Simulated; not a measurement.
# What TlHg2 (built on the sites of a database entry of NaHg2) distorts into, part 2 of 3

Wanted: the energy along a soft mode of TlHg2 (built on the sites of a database entry of NaHg2) and the structure at the end.

DFT PBEsol, scalar-relativistic, plane waves, PAW.

So far, highest frequency on the path or at a solved wavevector (cm⁻¹): step 2 (response at finite wavevector) 107. Also lowest frequency on the path (cm⁻¹): step 2 -12.5.

The structure was built from a prototype and need not be the compound's stable phase.

### Step 5. Energy along the mode, all amplitudes (two of the runs are shown above)

An imaginary frequency means negative curvature, so the energy should fall and then rise again as anharmonic terms take over.

Numbers from this step:

| Property | Result |
| --- | --- |
| depth at the lowest point sampled | 0.727 meV/atom |
| largest atomic shift at that point | 0.14 Å |

The energy from the parent by largest atomic shift:

| largest atomic shift (Å) | energy from the parent (meV/atom) |
| --- | --- |
| 0.000 | 0 |
| 0.040 | -0.094 |
| 0.080 | -0.333 |
| 0.140 | -0.727 |
| 0.220 | -0.702 |
| 0.320 | 1.25 |
| 0.450 | 9.32 |

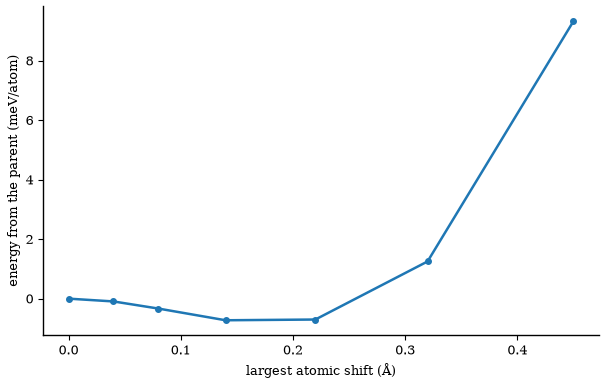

Energy from the parent against largest atomic shift.

Displacement at unit largest shift by atom:

| atom | x (Å) | y (Å) | z (Å) | size |
| --- | --- | --- | --- | --- |
| Tl1 | 0.00 | -1.00 | 0.00 | 1.00 |
| Tl2 | 0.00 | 1.00 | 0.00 | 1.00 |
| Hg3 | 0.00 | 0.00 | 0.23 | 0.23 |
| Hg4 | 0.00 | 0.00 | -0.23 | 0.23 |
| Hg5 | 0.00 | 0.00 | 0.23 | 0.23 |
| Hg6 | 0.00 | 0.00 | -0.23 | 0.23 |

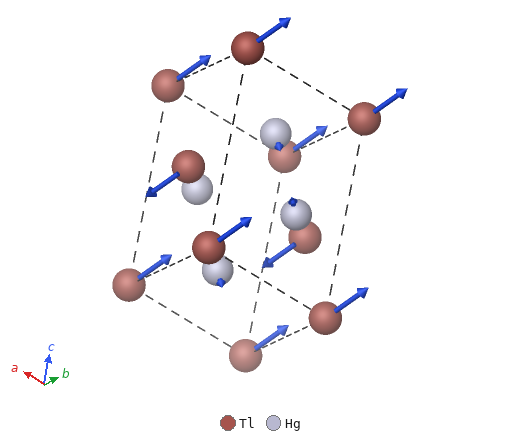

Displacement at unit largest shift as arrows, the longest 1 Å. Some periodic images of atoms are drawn too.

The lowest of the steps tried is at 0.14 Å, 0.727 meV/atom below the parent; the bottom of the well need not coincide with a step.

### Step 6. Relaxation from the frozen mode

Starting from the lowest point found, all atoms and the cell are let go, so that strain and other modes of the same symmetry can join in.

input.yaml reads:

```yaml
crystal:
  lattice:
    - [-5.3096746926, 3.1993e-06, 0.0]
    - [-2.654840117, -4.59831157, -3.1129072841]
    - [-2.654840117, -4.59831157, 3.1129072841]
  atoms:
    - { symbol: Tl, position: [-0.0152229736, 0.0152229736, 0.0152229736] }
    - { symbol: Tl, position: [0.0152229736, 0.4847770264, 0.4847770264] }
    - { symbol: Hg, position: [0.3333333333, 0.9113792435, 0.4219540899] }
    - { symbol: Hg, position: [0.3333333333, 0.4219540899, 0.9113792435] }
    - { symbol: Hg, position: [0.6666666667, 0.0780459101, 0.5886207565] }
    - { symbol: Hg, position: [0.6666666667, 0.5886207565, 0.0780459101] }
kpoints:
  mp_grid: { grid: [6, 6, 6] }
hamiltonian:
  xc: pbesol
scf:
  occupations: { method: methfessel_paxton, width: 0.15 }
output:
  forces: true
  stress: true
  eigenvalues: true
relax:
  adjacent_minimum: "off"
  f_tol: 0.002
  max_steps: 120
  cell: { stress_tol: 0.03 }
```

Run with:

```
$ dft run input.yaml --threads 8 --pin off --max-ram 14336MiB --backend cpu --events-out ev --progress --plain --runs-dir out
```

Numbers of over 12 decimals in the logs are rounded to 6 here.

The program printed:

```text
[...]
Crystal: 6 atoms, lattice volume = 152.007 Å³
Basis set: ecut = 420 eV, 2969 PW (Γ), exchange–correlation on 72×90×90 points (8 copies of the dense FFT grid, shifted against one another)
Bands: 64, of which v1, the nominal top of the filled ones, is band 53 counted from 1 (52 counted from 0)
Symmetry: 8 space group operations
[...]
k-points: 46 of 216
[...]
SCF iter   1: F=—  HF=-77263.426718 eV  |F-HF|=—  |Δ(HF+E_count)|=         —  Δρ=2.94e-3  dr2=1.85e-2  ethr=1.77e-3  ⟨swp⟩=7.0  Hψ=10401  notcnv=0  defer=16
[...]
SCF iter   7: F=-77263.423039 eV  HF=-77263.423039 eV  |F-HF|=1.35e-8  |Δ(HF+E_count)|=   7.08e-8  S|Δr|=    0.00e0  Δρ=4.12e-6  dr2=3.56e-8  ethr=9.43e-11  ⟨swp⟩=8.9  Hψ=12268  notcnv=0
SCF 1 converged in 7 iterations: F = -77263.423039 eV  dr2 = 3.56e-8
[...]
relax step   1: F+E_penalty+E_count = -77263.42303912 eV  Δ(F+E_penalty+E_count) = +0.000e0 eV  max|allowed force component| = 1.967e-2 eV/Å  Δτ_max = 0.0000 Å  P = +0.200 GPa  Ω = 152.007 Å³  (7 SCF iters, dr2 threshold 1.00e-7 eV, accepted)
Crystal: 6 atoms, lattice volume = 152.814 Å³
Basis set: ecut = 420 eV, 2993 PW (Γ), exchange–correlation on 72×90×90 points (8 copies of the dense FFT grid, shifted against one another)
[...]
iter 1 solved again at ethr=8.73e-7 eV; its pass at ethr=3.10e-3 eV (dr2=9.25e-4 eV) is discarded
[...]
SCF iter   5: F=-77263.434964 eV  HF=-77263.434964 eV  |F-HF|=5.31e-8  |Δ(HF+E_count)|=   5.86e-7  S|Δr|=    0.00e0  Δρ=7.16e-6  dr2=1.28e-7  ethr=5.66e-10  ⟨swp⟩=6.2  Hψ=11491  notcnv=0
SCF 2 converged in 5 iterations: F = -77263.434964 eV  dr2 = 1.28e-7
relax step   2: F+E_penalty+E_count = -77263.43496427 eV  Δ(F+E_penalty+E_count) = -1.193e-2 eV  max|allowed force component| = 1.560e-2 eV/Å  Δτ_max = 0.0066 Å  P = -0.037 GPa  Ω = 152.814 Å³  energy of the carried Pulay correction = -1.981e-4 eV  (5 SCF iters, dr2 threshold 6.00e-7 eV, accepted)
Crystal: 6 atoms, lattice volume = 152.699 Å³
Basis set: ecut = 420 eV, 2997 PW (Γ), exchange–correlation on 72×90×90 points (8 copies of the dense FFT grid, shifted against one another)
[...]
SCF iter   5: F=-77263.453995 eV  HF=-77263.453995 eV  |F-HF|=5.05e-8  |Δ(HF+E_count)|=   4.11e-7  S|Δr|=    0.00e0  Δρ=7.58e-6  dr2=1.59e-7  ethr=5.66e-10  ⟨swp⟩=5.8  Hψ=11106  notcnv=0
SCF 3 converged in 5 iterations: F = -77263.453995 eV  dr2 = 1.59e-7
relax step   3: F+E_penalty+E_count = -77263.45399527 eV  Δ(F+E_penalty+E_count) = -1.903e-2 eV  max|allowed force component| = 1.585e-2 eV/Å  Δτ_max = 0.0073 Å  P = -0.060 GPa  Ω = 152.699 Å³  energy of the carried Pulay correction = -1.701e-4 eV  (5 SCF iters, dr2 threshold 6.00e-7 eV, accepted)
[... from here on, the SCF cycles and remarks between the steps are left out ...]
relax step   4: F+E_penalty+E_count = -77263.47095457 eV  Δ(F+E_penalty+E_count) = -1.696e-2 eV  max|allowed force component| = 2.157e-2 eV/Å  Δτ_max = 0.0076 Å  P = +0.015 GPa  Ω = 152.505 Å³  energy of the carried Pulay correction = -1.226e-4 eV  (5 SCF iters, dr2 threshold 6.00e-7 eV, accepted)
relax step   5: F+E_penalty+E_count = -77263.48962489 eV  Δ(F+E_penalty+E_count) = -1.867e-2 eV  max|allowed force component| = 4.792e-2 eV/Å  Δτ_max = 0.0487 Å  P = -0.031 GPa  Ω = 153.303 Å³  energy of the carried Pulay correction = -3.178e-4 eV  (5 SCF iters, dr2 threshold 6.00e-7 eV, accepted)
relax step   6: F+E_penalty+E_count = -77263.46831916 eV  Δ(F+E_penalty+E_count) = +2.131e-2 eV  max|allowed force component| = 1.488e-1 eV/Å  Δτ_max = 0.1809 Å  P = +0.624 GPa  Ω = 153.235 Å³  energy of the carried Pulay correction = -3.011e-4 eV  (7 SCF iters, dr2 threshold 1.80e-7 eV, rejected (line search))
relax step   7: F+E_penalty+E_count = -77263.50009905 eV  Δ(F+E_penalty+E_count) = -1.047e-2 eV  max|allowed force component| = 4.115e-2 eV/Å  Δτ_max = 0.0884 Å  P = -0.080 GPa  Ω = 154.357 Å³  energy of the carried Pulay correction = -5.742e-4 eV  (11 SCF iters, accepted)
relax step   8: F+E_penalty+E_count = -77263.50356511 eV  Δ(F+E_penalty+E_count) = -3.466e-3 eV  max|allowed force component| = 1.212e-2 eV/Å  Δτ_max = 0.0519 Å  P = +0.139 GPa  Ω = 153.750 Å³  energy of the carried Pulay correction = -4.267e-4 eV  (6 SCF iters, dr2 threshold 1.96e-7 eV, accepted)
relax step   9: F+E_penalty+E_count = -77263.50275550 eV  Δ(F+E_penalty+E_count) = +8.096e-4 eV  max|allowed force component| = 1.114e-2 eV/Å  Δτ_max = 0.0031 Å  P = -0.277 GPa  Ω = 155.460 Å³  energy of the carried Pulay correction = -8.406e-4 eV  (6 SCF iters, dr2 threshold 1.05e-7 eV, rejected (line search))
relax step  10: F+E_penalty+E_count = -77263.50406736 eV  Δ(F+E_penalty+E_count) = -5.023e-4 eV  max|allowed force component| = 3.628e-3 eV/Å  Δτ_max = 0.0050 Å  P = +0.027 GPa  Ω = 154.252 Å³  energy of the carried Pulay correction = -5.489e-4 eV  (9 SCF iters, accepted)
relax step  11: F+E_penalty+E_count = -77263.50497462 eV  Δ(F+E_penalty+E_count) = -9.073e-4 eV  max|allowed force component| = 1.297e-2 eV/Å  Δτ_max = 0.0083 Å  P = -0.148 GPa  Ω = 154.924 Å³  energy of the carried Pulay correction = -7.114e-4 eV  (6 SCF iters, dr2 threshold 1.41e-8 eV, accepted)
relax step  12: F+E_penalty+E_count = -77263.50706350 eV  Δ(F+E_penalty+E_count) = -2.089e-3 eV  max|allowed force component| = 2.924e-2 eV/Å  Δτ_max = 0.0141 Å  P = -0.183 GPa  Ω = 155.043 Å³  energy of the carried Pulay correction = -7.402e-4 eV  (6 SCF iters, dr2 threshold 2.00e-7 eV, accepted)
relax step  13: F+E_penalty+E_count = -77263.51017057 eV  Δ(F+E_penalty+E_count) = -3.107e-3 eV  max|allowed force component| = 2.712e-2 eV/Å  Δτ_max = 0.0261 Å  P = -0.284 GPa  Ω = 155.383 Å³  energy of the carried Pulay correction = -8.222e-4 eV  (5 SCF iters, dr2 threshold 3.02e-7 eV, accepted)
relax step  14: F+E_penalty+E_count = -77263.47252134 eV  Δ(F+E_penalty+E_count) = +3.765e-2 eV  max|allowed force component| = 1.308e-1 eV/Å  Δτ_max = 0.1951 Å  P = -0.018 GPa  Ω = 154.582 Å³  energy of the carried Pulay correction = -6.286e-4 eV  (7 SCF iters, dr2 threshold 4.14e-7 eV, rejected (line search))
relax step  15: F+E_penalty+E_count = -77263.51131699 eV  Δ(F+E_penalty+E_count) = -1.146e-3 eV  max|allowed force component| = 2.391e-2 eV/Å  Δτ_max = 0.0917 Å  P = +0.056 GPa  Ω = 154.123 Å³  energy of the carried Pulay correction = -5.176e-4 eV  (9 SCF iters, accepted)
relax step  16: F+E_penalty+E_count = -77263.51459243 eV  Δ(F+E_penalty+E_count) = -3.275e-3 eV  max|allowed force component| = 4.595e-3 eV/Å  Δτ_max = 0.0301 Å  P = -0.053 GPa  Ω = 154.342 Å³  energy of the carried Pulay correction = -5.705e-4 eV  (5 SCF iters, dr2 threshold 3.79e-7 eV, accepted)
relax step  17: F+E_penalty+E_count = -77263.51471040 eV  Δ(F+E_penalty+E_count) = -1.180e-4 eV  max|allowed force component| = 3.415e-3 eV/Å  Δτ_max = 0.0109 Å  P = -0.011 GPa  Ω = 154.160 Å³  energy of the carried Pulay correction = -5.264e-4 eV  (5 SCF iters, dr2 threshold 1.28e-8 eV, accepted)
relax step  18: F+E_penalty+E_count = -77263.51471245 eV  Δ(F+E_penalty+E_count) = -2.052e-6 eV  max|allowed force component| = 3.496e-3 eV/Å  Δτ_max = 0.0003 Å  P = -0.009 GPa  Ω = 154.154 Å³  energy of the carried Pulay correction = -5.250e-4 eV  (4 SCF iters, dr2 threshold 7.29e-10 eV, accepted)
relax step  19: F+E_penalty+E_count = -77263.51469370 eV  Δ(F+E_penalty+E_count) = +1.875e-5 eV  max|allowed force component| = 1.049e-2 eV/Å  Δτ_max = 0.0033 Å  P = +0.007 GPa  Ω = 154.082 Å³  energy of the carried Pulay correction = -5.076e-4 eV  (6 SCF iters, dr2 threshold 7.64e-10 eV, rejected (line search))
relax step  20: F+E_penalty+E_count = -77263.51473773 eV  Δ(F+E_penalty+E_count) = -2.528e-5 eV  max|allowed force component| = 3.620e-4 eV/Å  Δτ_max = 0.0016 Å  P = +0.007 GPa  Ω = 154.097 Å³  energy of the carried Pulay correction = -5.112e-4 eV  (7 SCF iters, accepted)
relax step  21: F+E_penalty+E_count = -77263.51582343 eV  Δ(F+E_penalty+E_count) = -1.086e-3 eV  max|allowed force component| = 2.895e-4 eV/Å  Δτ_max = 0.0000 Å  P = +0.020 GPa  Ω = 154.097 Å³  stress off target by 5.55e-2 GPa  SCF on the basis re-selected at this cell (its energy is not comparable with the rows above)  (6 SCF iters)
relax step  22: F+E_penalty+E_count = -77263.51583428 eV  Δ(F+E_penalty+E_count) = -1.085e-5 eV  max|allowed force component| = 2.039e-4 eV/Å  Δτ_max = 0.0009 Å  P = +0.004 GPa  Ω = 154.186 Å³  energy of the carried Pulay correction = -2.163e-5 eV  (5 SCF iters, dr2 threshold 7.71e-9 eV, accepted)
[...]
SCF iter   3: F=-77263.515856 eV  HF=-77263.515856 eV  |F-HF|=0.00e0  |Δ(HF+E_count)|=   9.60e-6  S|Δr|=    0.00e0  Δρ=1.24e-7  dr2=1.66e-11  ethr=1.00e-12  ⟨swp⟩=8.4  Hψ=17262  notcnv=0
SCF 23 converged in 3 iterations: F = -77263.515856 eV  dr2 = 1.66e-11
relax step  23: F+E_penalty+E_count = -77263.51585632 eV  Δ(F+E_penalty+E_count) = -2.204e-5 eV  max|allowed force component| = 2.090e-4 eV/Å  Δτ_max = 0.0000 Å  P = +0.004 GPa  Ω = 154.186 Å³  stress off target by 1.03e-2 GPa  SCF on the basis re-selected at this cell (its energy is not comparable with the rows above)  (3 SCF iters)
[...]
SCF converged after 3 iterations
[...]
Free energy (F): -77263.515856 eV
[...]
Internal energy: -77263.521316 eV  (E = F + TS)
E sigma→0 (E₀):  -77263.517221 eV
Entropy (-TS):   0.005459 eV (0.910 meV/atom)
Fermi energy:    12.844411 eV
[...]
--- Forces (eV/Å), atoms counted from 1 ---
  atom   1  Tl    -0.00000000    -0.00020904     0.00000000
  atom   2  Tl     0.00000000     0.00020904     0.00000000
  atom   3  Hg    -0.00000000    -0.00004018    -0.00003245
  atom   4  Hg    -0.00000000    -0.00004018     0.00003245
  atom   5  Hg     0.00000000     0.00004018    -0.00003245
  atom   6  Hg     0.00000000     0.00004018     0.00003245
  max |Σ_I F_I| component: 1.73e-18 eV/Å
--- Stress (GPa, compression-positive) ---
        0.003760      -0.000000      -0.000000
       -0.000000      -0.003285      -0.000000
       -0.000000      -0.000000       0.010303
  P = ⅓ Tr σ = 0.0036 GPa (0.036 kbar)
--- Band table (eV; the first three rows and the last of 46) ---
  k-point 0: bands = [... 49 lower, 9.7263, 9.9438, 11.5534, 12.3690, 14.0328, 14.0678, 14.2062, 14.4151, ... 7 higher]
  k-point 1: bands = [... 49 lower, 10.0517, 10.3057, 12.0285, 12.4002, 13.5301, 14.0795, 14.1394, 14.4261, ... 7 higher]
  k-point 2: bands = [... 49 lower, 9.8965, 10.8564, 11.6972, 13.1910, 13.2360, 13.6803, 14.4730, 15.1657, ... 7 higher]
  k-point 45: bands = [... 49 lower, 8.3473, 10.6011, 10.6725, 11.6377, 13.0813, 13.7886, 13.8962, 16.7236, ... 7 higher]
--- Relaxed structure (21 steps of the walk, 17 accepted, 2 SCFs on fresh bases) ---
  F+E_penalty+E_count = -77263.51585632 eV   max|allowed force component| = 2.090e-4 eV/Å   (the final SCF, on the basis selected at the relaxed cell)
  cell:  # Å, volume = 154.1861 Å³
    - [-5.007158, 3.0170344149903e-6, 0.0]
    - [-2.503582, -4.518635, -3.407348]
    - [-2.503582, -4.518635, 3.407348]
  atoms:
    - { symbol: Tl, position: [-0.025566, 0.025566, 0.025566] }
    - { symbol: Tl, position: [0.025566, 0.474434, 0.474434] }
    - { symbol: Hg, position: [0.335630, 0.894653, 0.434087] }
    - { symbol: Hg, position: [0.335630, 0.434087, 0.894653] }
    - { symbol: Hg, position: [0.664370, 0.065913, 0.605347] }
    - { symbol: Hg, position: [0.664370, 0.605347, 0.065913] }
```

Wall time 57 s (8 threads of Arm Neoverse V2, shared host); peak memory 0.9 GiB.

Step by step (22 of 23):

| step | energy less that of the first step (eV) | largest force component (eV/Å) | pressure (GPa) | volume (Å³) |
| --- | --- | --- | --- | --- |
| 1 | 0.0000 | 0.0197 | 0.20 | 152.01 |
| 2 | -0.0119 | 0.0156 | -0.04 | 152.81 |
| 3 | -0.0310 | 0.0159 | -0.06 | 152.70 |
| 4 | -0.0479 | 0.0216 | 0.02 | 152.51 |
| 5 | -0.0666 | 0.0479 | -0.03 | 153.30 |
| 6 | -0.0453 | 0.1488 | 0.62 | 153.23 |
| 7 | -0.0771 | 0.0411 | -0.08 | 154.36 |
| 8 | -0.0805 | 0.0121 | 0.14 | 153.75 |
| 9 | -0.0797 | 0.0111 | -0.28 | 155.46 |
| 10 | -0.0810 | 0.0036 | 0.03 | 154.25 |
| 11 | -0.0819 | 0.0130 | -0.15 | 154.92 |
| 13 | -0.0871 | 0.0271 | -0.28 | 155.38 |
| 14 | -0.0495 | 0.1308 | -0.02 | 154.58 |
| 15 | -0.0883 | 0.0239 | 0.06 | 154.12 |
| 16 | -0.0916 | 0.0046 | -0.05 | 154.34 |
| 17 | -0.0917 | 0.0034 | -0.01 | 154.16 |
| 18 | -0.0917 | 0.0035 | -0.01 | 154.15 |
| 19 | -0.0917 | 0.0105 | 0.01 | 154.08 |
| 20 | -0.0917 | 0.0004 | 0.01 | 154.10 |
| 21* | -0.0928 | 0.0003 | 0.02 | 154.10 |
| 22 | -0.0928 | 0.0002 | 0.00 | 154.19 |
| 23* | -0.0928 | 0.0002 | 0.00 | 154.19 |

Relaxation steps marked * repeat the geometry before them on a plane-wave basis chosen anew for their cell, so energy and pressure can jump there. Other such steps can lie between the rows shown. Relaxation steps 6, 9, 14, 19 were tried and not accepted.

Forces are held to the 8 operations that the run works with; a distortion that breaks them can't arise in this run.

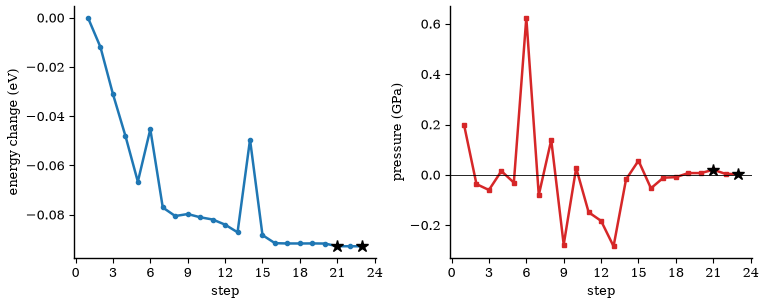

Energy and pressure along the relaxation. Stars mark steps on a basis chosen anew.

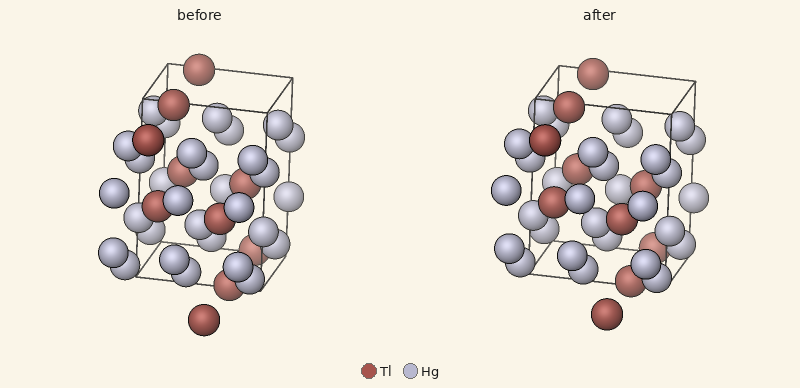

Before and after, at one scale.

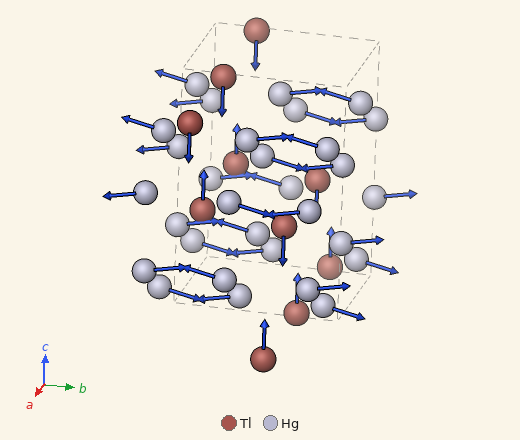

Displacements in the relaxation, exaggerated, measured against the changing cell; the longest in the cell stands for 0.10 Å. 2×1×1 conventional cells are drawn. Some periodic images of atoms are drawn too.

| conventional cell, symmetrised | before | after | change |
| --- | --- | --- | --- |
| a (Å) | 5.310 | 5.007 | -5.7 % |
| b (Å) | 6.226 | 6.815 | +9.5 % |
| c (Å) | 9.197 | 9.037 | -1.7 % |
| volume (Å³/atom) | 25.33 | 25.70 | +1.4 % |

The atoms that moved most (Å, as changes of fractional coordinates times the final cell):

| atom | dx | dy | dz | length |
| --- | --- | --- | --- | --- |
| Hg6 | 0.000 | -0.021 | -0.098 | 0.101 |
| Hg5 | 0.000 | -0.021 | 0.098 | 0.101 |
| Hg3 | 0.000 | 0.021 | 0.098 | 0.101 |
| Hg4 | 0.000 | 0.021 | -0.098 | 0.101 |
| Tl2 | 0.000 | 0.093 | 0.000 | 0.093 |
| Tl1 | 0.000 | -0.093 | 0.000 | 0.093 |

The relaxed structure:

```cif
data_structure
_symmetry_space_group_name_H-M 'P 1'
_symmetry_Int_Tables_number 1
_cell_length_a 5.0072
_cell_length_b 6.1884
_cell_length_c 6.1884
_cell_angle_alpha 66.817
_cell_angle_beta 66.136
_cell_angle_gamma 66.136
_cell_volume 154.19
loop_
_atom_site_label
_atom_site_type_symbol
_atom_site_fract_x
_atom_site_fract_y
_atom_site_fract_z
_atom_site_occupancy
Tl1 Tl 0.97443 0.02557 0.02557 1
Tl2 Tl 0.02557 0.47443 0.47443 1
Hg3 Hg 0.33563 0.89465 0.43409 1
Hg4 Hg 0.33563 0.43409 0.89465 1
Hg5 Hg 0.66437 0.06591 0.60535 1
Hg6 Hg 0.66437 0.60535 0.06591 1
```

This step gave:

- pressure: 0.003593 GPa
- volume per atom: 25.70 Å³

The distorted start has space group Imma; the relaxation ends in Imma.

(Continued in part 3 of 3.)

[Logs are printed without paths, hosts, clocks, repeated set-up lines and the standing remarks that a program may print on its own settings, such as how far it seeks lower states.]

[Hosts, paths, dates, database ids (printed as entryN), source tags and the programs' standing remarks are cut or masked in the printed files.]
